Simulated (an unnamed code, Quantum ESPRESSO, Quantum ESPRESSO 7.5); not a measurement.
## 2H-WSTe, 1 layer against a metal electrode

Aim: potential against charge for 2H-WSTe, 1 layer facing a metal electrode, and the capacitance that follows.

Program: Quantum ESPRESSO 7.5. Level of theory: plane-wave DFT, PBE, GBRV ultrasoft pseudopotentials (geometry by the unnamed code with PAW datasets; geometry under PBE). Results are calculated unless marked as measured.

### 1. Starting point

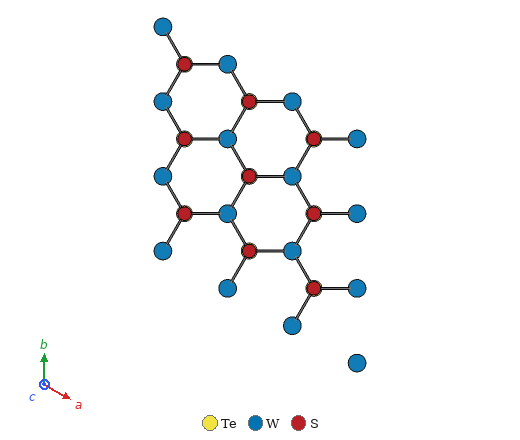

The cell as given, from above (tellurium yellow, tungsten blue, sulfur red). 3×3×1 cells are drawn. Bonds to atoms that aren't drawn are left out. Some periodic images of atoms are drawn too.

The cell holds 3 atoms: 1 Te, 1 W and 1 S. Cell: a = 3.365 Å, b = 3.365 Å, c = 19.714 Å, α = 90.0°, β = 90.0°, γ = 120.0°. It derives from WSTe. Vacuum lies along c.

This sheet is a model structure: its symmetry is held, and its stability is not tested here.

### 2. Geometry from the unnamed code

A relaxation in the unnamed code fixes the structure of this slab for the runs on it.

input.yaml reads:

```yaml
crystal:
  lattice:
    - [3.365, 0.0, 0.0]
    - [-1.6825, 2.9141754837, 0.0]
    - [0.0, 0.0, 19.7136501912]
  atoms:
    - { symbol: Te, position: [0.3333333333, 0.6666666667, 0.4058101834] }
    - { symbol: W, position: [0.0, 0.0, 0.5121389816] }
    - { symbol: S, position: [0.3333333333, 0.6666666667, 0.5941898166] }
kpoints:
  mp_grid: { grid: [12, 12, 1] }
hamiltonian:
  xc: pbe
scf:
  occupations: { method: fermi_dirac, width: 0.05 }
  convergence: { dr2_threshold: 1.0e-08 }
efield:
  axis: 3
  dipole_correction: true
  ramp_position: 0.97
  ramp_width: 0.04
relax:
  f_tol: 0.01
  cell: { fix: [c, alpha, beta] }
output:
  write_potential: true
  write_density: true
  volumetric_format: npy
```

Started as:

```bash
$ dft run input.yaml --threads 4 --pin off --max-ram 8192MiB --backend cpu --events-out ev --progress --plain --runs-dir out
```

Numbers of over 12 decimals in the logs are rounded to 6 here.

Log:

```text
Warning: relax.cell: scf.convergence.dr2_threshold = 1e-8 eV is looser than the 3e-10 eV advised for a relaxation that steers and ends on the stress (1e-10 eV for each atom of the cell: 3). What an SCF threshold leaves in a stress goes as its square root, and in the free energy as the threshold itself, and one threshold admits the most on a small cell: [figures from the program's tests cut] Set scf.convergence.dr2_threshold to 3e-10 eV or tighter. The threshold is an SCF's pass mark: one that does not reach it within its budget of iterations ends unconverged, or closes short of it on a stop that the run arms, and scf.convergence.dr2_threshold's page says what that costs each kind of run
Engine: dft, aarch64-unknown-linux-gnu
Pseudopotentials: kind: paw
Pseudopotential: Te, paw, valence charge 16, recommended cutoff 420 eV (normal), Te.paw
Pseudopotential: W, paw, valence charge 14, recommended cutoff 420 eV (normal), W.paw
Pseudopotential: S, paw, valence charge 6, recommended cutoff 420 eV (normal), S.paw
Functional definition: PBE
  parameter kappa = 0.804
  parameter beta = 0.066725
  exchange = pbe_x(kappa = kappa, mu = beta*pi^2/3)
  correlation = pbe_c(beta = beta)
Crystal: 3 atoms, lattice volume = 193.316 Å³
Basis set: ecut = 420 eV, 3821 PW (Γ), exchange–correlation on 48×48×270 points (8 copies of the dense FFT grid, shifted against one another)
Bands: 22, of which v1, the nominal top of the filled ones, is band 18 counted from 1 (17 counted from 0)
Symmetry: 6 space group operations
Space group: P3m1 (ITA 156), of the structure as read, at distance tolerance 5.8e-5 Å
k-points: 19 of 144 (time reversal used)
Non-local potential: Te, projectors of the file, l = 0: 2, l = 1: 2, l = 2: 2, l = 3: 2
Non-local potential: W, projectors of the file, l = 0: 3, l = 1: 2, l = 2: 2, l = 3: 1
Non-local potential: S, projectors of the file, l = 0: 2, l = 1: 2, l = 2: 2
PAW form: soft (Blöchl's): semilocal exchange-correlation on the pseudo side does not see the compensation charge
PAW one-centre angular grid: Te, 590 points (default); XC on 64 Gauss nodes
PAW one-centre angular grid: W, 590 points (default); XC on 64 Gauss nodes
PAW one-centre angular grid: S, 110 points (default); XC on 64 Gauss nodes
Initial density: superposition of atomic densities (neutral atoms: chi_scale 0, normalization atom), corrected by the library's trained network
Initial wavefunctions: pseudopotential atomic-orbital guess
Functional: x = pbe(κ = 0.804, μ = 0.219515), c = pbe(β = 0.066725)
SCF iter   1: F=—  HF=-18267.607471 eV  |F-HF|=—  |Δ(HF+E_count)|=         —  Δρ=3.61e-3  dr2=5.59e-2  ethr=1.77e-3  p=-0.077 e·Å  D=-7.25e-2 V/Å  ΔV_dip=1.43 eV  dr2_dipole=6.82e-3  V_vac-E_F(+/−)=5.46/4.03 eV  ⟨swp⟩=9.4  Hψ=2445  notcnv=0
efield: sawtooth ramp at fractional position 0.9700 (set: `efield.ramp_position`, or a place that a band, a saddle search or an elastic batch's reference lends), width 0.0400; the density the first Hamiltonian is built on has a dipole p = -0.077 e·Å; the dipole correction subtracts the counter field D = -7.25e-2 V/Å, which shifts the + side's vacuum level by +1.43 eV against the − side's; the planar-averaged density in the ramp window peaks in size at 3.5e-5 e/Å³
preconditioner: auto → none  [insulator: Δε(μ)=1.219 eV  Ē_g=7.304 eV  σ=0.050 eV  W_gap=1.00  n_scr=12 (ndim 8)  ℏωp=11.3 eV  f_vac=0.625  D(μ)=0.00/eV (n_scr^D=0)  ε∞_Penn≈3.4]
SCF iter   2: F=—  HF=-18267.721063 eV  |F-HF|=—  |Δ(HF+E_count)|=   1.14e-1  Δρ=7.20e-3  dr2=1.30e0  ethr=1.55e-4  p=-0.017 e·Å  D=-1.60e-2 V/Å  ΔV_dip=0.31 eV  dr2_dipole=4.03e-1  V_vac-E_F(+/−)=4.79/4.48 eV  ⟨swp⟩=4.6  Hψ=1179  notcnv=0
SCF iter   3: F=—  HF=-18267.610713 eV  |F-HF|=—  |Δ(HF+E_count)|=   1.10e-1  Δρ=1.96e-3  dr2=5.41e-2  ethr=1.55e-4  p=-0.094 e·Å  D=-8.82e-2 V/Å  ΔV_dip=1.74 eV  dr2_dipole=1.64e-2  V_vac-E_F(+/−)=5.44/3.70 eV  ⟨swp⟩=4.8  Hψ=998  notcnv=0
SCF iter   4: F=—  HF=-18267.607319 eV  |F-HF|=—  |Δ(HF+E_count)|=   3.39e-3  Δρ=8.39e-4  dr2=1.62e-3  ethr=1.50e-4  p=-0.082 e·Å  D=-7.66e-2 V/Å  ΔV_dip=1.51 eV  dr2_dipole=1.60e-4  V_vac-E_F(+/−)=5.36/3.85 eV  ⟨swp⟩=1.8  Hψ=601  notcnv=0
SCF iter   5: F=—  HF=-18267.608306 eV  |F-HF|=—  |Δ(HF+E_count)|=   9.88e-4  Δρ=7.17e-4  dr2=3.96e-3  ethr=4.51e-6  p=-0.080 e·Å  D=-7.48e-2 V/Å  ΔV_dip=1.47 eV  dr2_dipole=9.16e-5  V_vac-E_F(+/−)=5.27/3.79 eV  ⟨swp⟩=2.2  Hψ=592  notcnv=0
SCF iter   6: F=—  HF=-18267.607909 eV  |F-HF|=—  |Δ(HF+E_count)|=   3.97e-4  Δρ=1.51e-4  dr2=2.43e-5  ethr=4.51e-6  p=-0.082 e·Å  D=-7.67e-2 V/Å  ΔV_dip=1.51 eV  dr2_dipole=3.02e-7  V_vac-E_F(+/−)=5.31/3.80 eV  ⟨swp⟩=2.0  Hψ=550  notcnv=0
SCF iter   7: F=—  HF=-18267.607898 eV  |F-HF|=—  |Δ(HF+E_count)|=   1.08e-5  Δρ=2.41e-5  dr2=1.23e-6  ethr=6.74e-8  p=-0.082 e·Å  D=-7.66e-2 V/Å  ΔV_dip=1.51 eV  dr2_dipole=1.59e-7  V_vac-E_F(+/−)=5.31/3.80 eV  ⟨swp⟩=3.1  Hψ=909  notcnv=0
SCF iter   8: F=—  HF=-18267.607861 eV  |F-HF|=—  |Δ(HF+E_count)|=   3.69e-5  Δρ=6.36e-6  dr2=6.17e-8  ethr=3.41e-9  p=-0.082 e·Å  D=-7.65e-2 V/Å  ΔV_dip=1.51 eV  dr2_dipole=8.07e-9  V_vac-E_F(+/−)=5.31/3.80 eV  ⟨swp⟩=2.1  Hψ=581  notcnv=0
SCF iter   9: F=-18267.607862 eV  HF=-18267.607862 eV  |F-HF|=1.75e-8  |Δ(HF+E_count)|=   1.09e-7  Δρ=1.81e-6  dr2=5.85e-9  ethr=2.78e-11  p=-0.082 e·Å  D=-7.65e-2 V/Å  ΔV_dip=1.51 eV  dr2_dipole=2.69e-10  V_vac-E_F(+/−)=5.31/3.80 eV  ⟨swp⟩=11.2  Hψ=3182  notcnv=0
SCF 1 converged in 9 iterations: F = -18267.607862 eV  dr2 = 5.85e-9
  greatest PAW one-centre occupation: 1.000 electrons in one spin orbital (limit 2), on the W atom at site 1 (counted from 0), in its partial waves of l = 0
relax step   1: F+E_penalty+E_count = -18267.60786160 eV  Δ(F+E_penalty+E_count) = +0.000e0 eV  max|allowed force component| = 2.041e0 eV/Å  Δτ_max = 0.0000 Å  P = -3.510 GPa  Ω = 193.316 Å³  fix = [c, alpha, beta]  reactions: c -6.243 GPa  (9 SCF iters, accepted)
Crystal: 3 atoms, lattice volume = 191.636 Å³
Basis set: ecut = 420 eV, 3797 PW (Γ), exchange–correlation on 48×48×270 points (8 copies of the dense FFT grid, shifted against one another)
Initial density: handed on by an earlier stage of this run
Initial wavefunctions: those handed on with the density
iter 1 solved again at ethr=6.99e-4 eV; its pass at ethr=3.10e-3 eV (dr2=2.52e-1 eV) is discarded
SCF iter   1: F=—  HF=-18267.978303 eV  |F-HF|=—  |Δ(HF+E_count)|=         —  Δρ=8.45e-3  dr2=2.56e-1  ethr=6.99e-4  p=-0.081 e·Å  D=-7.65e-2 V/Å  ΔV_dip=1.51 eV  dr2_dipole=4.60e-4  V_vac-E_F(+/−)=5.30/3.79 eV  ⟨swp⟩=1.3  Hψ=2905  notcnv=0
[...]
SCF iter   6: F=—  HF=-18267.957092 eV  |F-HF|=—  |Δ(HF+E_count)|=   6.34e-7  Δρ=5.16e-5  dr2=8.18e-6  ethr=3.30e-7  p=-0.077 e·Å  D=-7.17e-2 V/Å  ΔV_dip=1.41 eV  dr2_dipole=2.28e-6  V_vac-E_F(+/−)=5.09/3.68 eV  ⟨swp⟩=2.0  Hψ=578  notcnv=0
SCF iter   7: F=—  HF=-18267.957027 eV  |F-HF|=—  |Δ(HF+E_count)|=   6.51e-5  Δρ=1.41e-5  dr2=2.65e-7  ethr=2.27e-8  p=-0.077 e·Å  D=-7.19e-2 V/Å  ΔV_dip=1.42 eV  dr2_dipole=7.96e-9  V_vac-E_F(+/−)=5.10/3.68 eV  ⟨swp⟩=2.1  Hψ=553  notcnv=0
SCF iter   8: F=—  HF=-18267.957027 eV  |F-HF|=—  |Δ(HF+E_count)|=   4.04e-8  Δρ=3.47e-6  dr2=1.01e-8  ethr=7.36e-10  p=-0.077 e·Å  D=-7.19e-2 V/Å  ΔV_dip=1.42 eV  dr2_dipole=4.26e-10  V_vac-E_F(+/−)=5.10/3.68 eV  ⟨swp⟩=2.0  Hψ=585  notcnv=0
SCF iter   9: F=-18267.957027 eV  HF=-18267.957027 eV  |F-HF|=9.09e-11  |Δ(HF+E_count)|=   2.03e-9  Δρ=1.13e-6  dr2=1.12e-9  ethr=2.78e-11  p=-0.077 e·Å  D=-7.19e-2 V/Å  ΔV_dip=1.42 eV  dr2_dipole=5.55e-12  V_vac-E_F(+/−)=5.10/3.68 eV  ⟨swp⟩=10.4  Hψ=3006  notcnv=0
SCF 3 converged in 9 iterations: F = -18267.957027 eV  dr2 = 1.12e-9
relax step   3: F+E_penalty+E_count = -18267.95702713 eV  Δ(F+E_penalty+E_count) = -2.115e-2 eV  max|allowed force component| = 1.621e-1 eV/Å  Δτ_max = 0.0321 Å  P = -0.359 GPa  Ω = 194.842 Å³  energy of the carried Pulay correction = -9.362e-5 eV  fix = [c, alpha, beta]  reactions: c -0.350 GPa  (9 SCF iters, accepted)
[...]
relax step   4: F+E_penalty+E_count = -18267.95916500 eV  Δ(F+E_penalty+E_count) = -2.138e-3 eV  max|allowed force component| = 2.101e-2 eV/Å  Δτ_max = 0.0030 Å  P = -0.018 GPa  Ω = 193.414 Å³  energy of the carried Pulay correction = -6.037e-6 eV  fix = [c, alpha, beta]  reactions: c -0.052 GPa  (8 SCF iters, accepted)
[...]
relax step   5: F+E_penalty+E_count = -18267.95918695 eV  Δ(F+E_penalty+E_count) = -2.196e-5 eV  max|allowed force component| = 2.037e-3 eV/Å  Δτ_max = 0.0014 Å  P = +0.000 GPa  Ω = 193.487 Å³  energy of the carried Pulay correction = -1.050e-5 eV  fix = [c, alpha, beta]  reactions: c -0.006 GPa  (6 SCF iters, accepted)
Initial wavefunctions: pseudopotential atomic-orbital guess (no wavefunctions were taken with the density)
iter 1 solved again at ethr=2.41e-7 eV; its pass at ethr=3.10e-3 eV (dr2=8.67e-5 eV) is discarded
SCF iter   1: F=—  HF=-18267.959269 eV  |F-HF|=—  |Δ(HF+E_count)|=         —  Δρ=2.91e-6  dr2=8.31e-9  ethr=2.41e-7  p=-0.077 e·Å  D=-7.18e-2 V/Å  ΔV_dip=1.42 eV  dr2_dipole=4.52e-10  V_vac-E_F(+/−)=5.09/3.68 eV  ⟨swp⟩=4.2  Hψ=3888  notcnv=0
efield: sawtooth ramp at fractional position 0.9700 (set: `efield.ramp_position`, or a place that a band, a saddle search or an elastic batch's reference lends), width 0.0400; the density the first Hamiltonian is built on has a dipole p = -0.077 e·Å; the dipole correction subtracts the counter field D = -7.18e-2 V/Å, which shifts the + side's vacuum level by +1.42 eV against the − side's; the planar-averaged density in the ramp window peaks in size at 5.1e-6 e/Å³
eigensolver tolerance schedule: the retry pair's looser diagonalisation over-reported the residual by 10429.99 of it (diagonalisation noise at 4.27 of the residual, at the tolerance the schedule requests for it); recorded, not acted on — ethr = c·dr2/N_el stays at c = 1.0e-1
SCF iter   2: F=—  HF=-18267.959203 eV  |F-HF|=—  |Δ(HF+E_count)|=   6.59e-5  Δρ=1.91e-6  dr2=3.42e-8  ethr=2.31e-11  p=-0.077 e·Å  D=-7.18e-2 V/Å  ΔV_dip=1.42 eV  dr2_dipole=1.10e-8  V_vac-E_F(+/−)=5.09/3.68 eV  ⟨swp⟩=16.5  Hψ=3993  notcnv=0
SCF iter   3: F=—  HF=-18267.959203 eV  |F-HF|=—  |Δ(HF+E_count)|=   2.54e-9  Δρ=1.96e-6  dr2=6.40e-8  ethr=2.31e-11  p=-0.077 e·Å  D=-7.18e-2 V/Å  ΔV_dip=1.41 eV  dr2_dipole=1.77e-8  V_vac-E_F(+/−)=5.09/3.68 eV  ⟨swp⟩=3.4  Hψ=881  notcnv=0
SCF iter   4: F=-18267.959203 eV  HF=-18267.959203 eV  |F-HF|=8.22e-10  |Δ(HF+E_count)|=   6.54e-9  Δρ=8.18e-7  dr2=1.19e-9  ethr=2.31e-11  p=-0.077 e·Å  D=-7.18e-2 V/Å  ΔV_dip=1.42 eV  dr2_dipole=2.13e-10  V_vac-E_F(+/−)=5.09/3.68 eV  ⟨swp⟩=8.1  Hψ=2855  notcnv=0
SCF 6 converged in 4 iterations: F = -18267.959203 eV  dr2 = 1.19e-9
relax step   6: F+E_penalty+E_count = -18267.95920342 eV  Δ(F+E_penalty+E_count) = -1.647e-5 eV  max|allowed force component| = 2.052e-3 eV/Å  Δτ_max = 0.0000 Å  P = +0.001 GPa  Ω = 193.487 Å³  fix = [c, alpha, beta]  reactions: c -0.005 GPa  stress off target by 4.27e-3 GPa on what of the cell is left free  SCF on the basis re-selected at this cell (its energy is not comparable with the rows above)  (4 SCF iters)
basis re-selected at this cell: Δ(F+E_penalty+E_count) = -1.647e-5 eV, ΔP = +0.001 GPa vs the last step (what re-selecting the basis moved, of the pressure what is left beyond the Pulay correction that the steps carried, after the strain that the cell walked since its last selection, with what the two solves' SCF thresholds leave and, on support functions, any second-order correction that the steps lacked; it is no m [...]
SCF converged after 4 iterations
Free energy (F): -18267.959203 eV
Harris-Foulkes:  -18267.959203 eV  (|F-HF|=8.22e-10)
Internal energy: -18267.959203 eV  (E = F + TS)
E sigma→0 (E₀):  -18267.959203 eV
Entropy (-TS):   -0.000000 eV (-0.000 meV/atom)
Fermi energy:    1.351483 eV
Dipole field:    D = -0.071801 V/Å  (p = -0.076775 e·Å, saw-weighted, corrected)
Work function:   Φ+ = 5.0925 eV   Φ− = 3.6770 eV
Levels:          The Fermi level and band energies are counted from a zero that moves with the ramp; work functions are not
--- Per-component energies (eV) ---
  E_band       = -812.664095
  E_kinetic    = 738.273850
  E_local      = -24565.462077  (includes V_loc(G=0)·N_el)
  E_nonlocal   = -280.582049
  E_hartree    = 12118.459764
  E_xc         = -488.391591
  E_vxc        = -430.502564  (∫ρ·V_xc dr)
  E_paw        = -13825.686953  (= ΣΔE_a)
  E_vpaw       = -510.845852  (= ΣTr[D̂ρ^β])
  E_aug_tail   = -0.000234  (compensation charges beyond the density's cutoff)
  E_efield     = 0.002756  (sawtooth field / dipole correction)
  E_vefield    = -0.465580  (∫n·V_field dr)
  E_ewald      = 8035.427331
  E_smearing   = -0.000000  (= −TS)
  E_closure    = 0.000000  (closes the sum)
  Σ components = -18267.959203   (vs F -18267.959203, Δ=0.00e0)
--- Forces (eV/Å), atoms counted from 1 ---
  atom   1  Te    -0.00000000    -0.00000000     0.00185647
  atom   2  W      0.00000000     0.00000000     0.00019294
  atom   3  S      0.00000000    -0.00000000    -0.00205315
  max |Σ_I F_I| component: 3.75e-6 eV/Å
--- Stress (GPa, compression-positive) ---
        0.004274       0.000000      -0.000000
        0.000000       0.004274      -0.000000
       -0.000000      -0.000000      -0.005471
  P = ⅓ Tr σ = 0.0010 GPa (0.010 kbar)
--- Band table (eV; the first three rows and the last of 19) ---
  k-point 0: bands = [... 14 lower, -1.9719, -0.2376, -0.2376, 0.7517, 3.3557, 3.3557, 4.3013, 4.3101]
  k-point 1: bands = [... 14 lower, -1.8465, -0.4369, -0.3355, 0.7034, 3.2384, 3.4274, 3.6911, 4.2059]
  k-point 2: bands = [... 14 lower, -1.9576, -0.9041, -0.4936, 0.4454, 2.7043, 3.3223, 3.3346, 4.2322]
  k-point 18: bands = [... 14 lower, -2.9641, -2.7354, -1.4761, 0.4231, 1.9681, 3.1318, 3.9759, 5.3925]
--- Relaxed structure (5 steps of the walk, 5 accepted, 1 SCFs on fresh bases) ---
  F+E_penalty+E_count = -18267.95920342 eV   max|allowed force component| = 2.052e-3 eV/Å   (the final SCF, on the basis selected at the relaxed cell)
  cell:  # Å, volume = 193.4866 Å³
    - [3.366484, 0.0, 0]
    - [-1.683242, 2.915461, 0]
    - [0, 0, 19.7136501912]
  atoms:
    - { symbol: Te, position: [0.333333, 0.666667, 0.414366] }
    - { symbol: W, position: [-3.4835300267606294e-19, -3.700743415524894e-17, 0.511336] }
    - { symbol: S, position: [0.333333, 0.666667, 0.586437] }
```

It took 11 s on 4 threads of Arm Neoverse V2, shared host; peak memory 0.5 GiB; 42 s of CPU time.

Relaxation path:

| step | energy less that of the first step (eV) | largest force component (eV/Å) | pressure (GPa) | volume (Å³) |
| --- | --- | --- | --- | --- |
| 1 | 0.0000 | 2.0414 | -3.51 | 193.32 |
| 2 | -0.3280 | 0.8224 | 0.92 | 191.64 |
| 3 | -0.3492 | 0.1621 | -0.36 | 194.84 |
| 4 | -0.3513 | 0.0210 | -0.02 | 193.41 |
| 5 | -0.3513 | 0.0020 | 0.00 | 193.49 |
| 6* | -0.3513 | 0.0021 | 0.00 | 193.49 |

Relaxation steps marked * repeat the geometry before them on a plane-wave basis chosen anew for their cell, so energy and pressure can jump there.

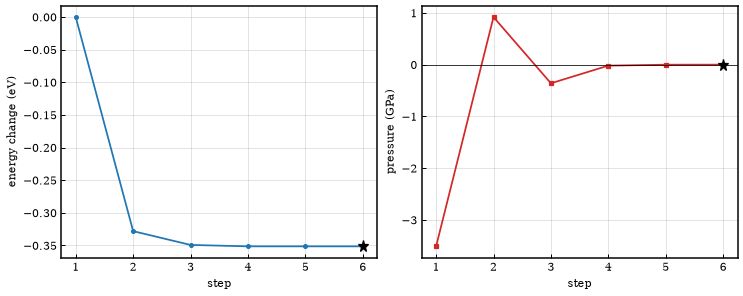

Energy and pressure along the relaxation. Stars mark steps on a basis chosen anew.

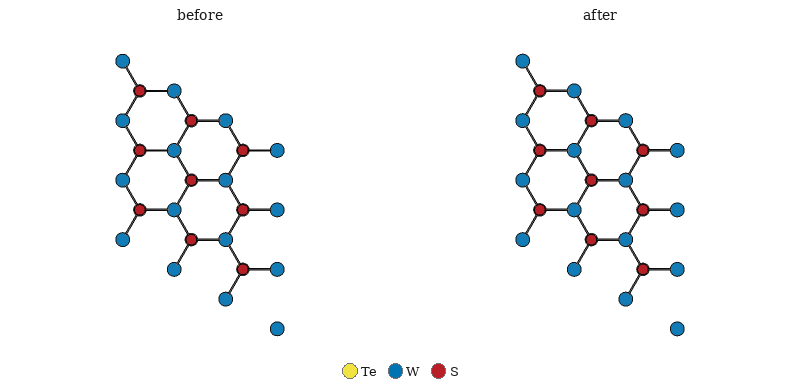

The structure before and after the relaxation, drawn at the same scale. Bonds to atoms that aren't drawn are left out.

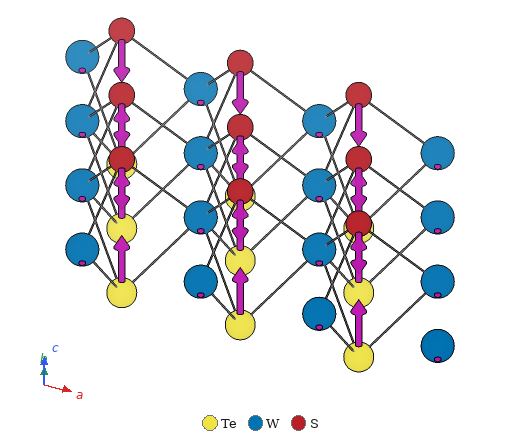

Displacements in the relaxation, exaggerated, measured against the changing cell; the longest in the cell stands for 0.17 Å. Bonds to atoms that aren't drawn are left out. 3×3×1 cells are drawn. Some periodic images of atoms are drawn too.

| cell as run | before | after | change |
| --- | --- | --- | --- |
| a (Å) | 3.365 | 3.366 | +0.0 % |
| b (Å) | 3.365 | 3.366 | +0.0 % |

The atoms that moved most (Å, along periodic axes as changes of fractional coordinates times the final cell, across vacuum about the mean position):

| atom | dx | dy | dz | length |
| --- | --- | --- | --- | --- |
| Te1 | 0.000 | 0.000 | 0.169 | 0.169 |
| S3 | 0.000 | 0.000 | -0.153 | 0.153 |
| W2 | 0.000 | 0.000 | -0.016 | 0.016 |

Final coordinates:

```xyz
3
Lattice="3.3665 0.0000 0.0000 -1.6832 2.9155 0.0000 0.0000 0.0000 19.7137" Properties=species:S:1:pos:R:3
Te    0.0000    1.9436    8.1687
W     0.0000    0.0000   10.0803
S     0.0000    1.9436   11.5608
```

This step gave:

```
free energy                                                      : -18267.9592 eV
Fermi energy                                                     : 1.351 eV
gap by band count                                                : 1.216 eV
symmetry operations                                              : 6
dipole along the normal                                          : -0.07677 e·Å
vacuum level at the upper face over a Fermi level inside the gap : 5.092 eV
vacuum level at the lower face over a Fermi level inside the gap : 3.677 eV
```

(Continued in part 2 of 5.)

[Logs are printed without paths, hosts, clocks, repeated set-up lines and the standing remarks that a program may print on its own settings, such as how far it seeks lower states.]

[Hosts, paths, dates, database ids (printed as entryN), source tags and the programs' standing remarks are cut or masked in the printed files.]

[Maps of the electrostatic potential energy from the unnamed code leave out the sawtooth potential of an applied field or a dipole correction, so their vacuum need not be flat; planar profiles and work functions include it.]
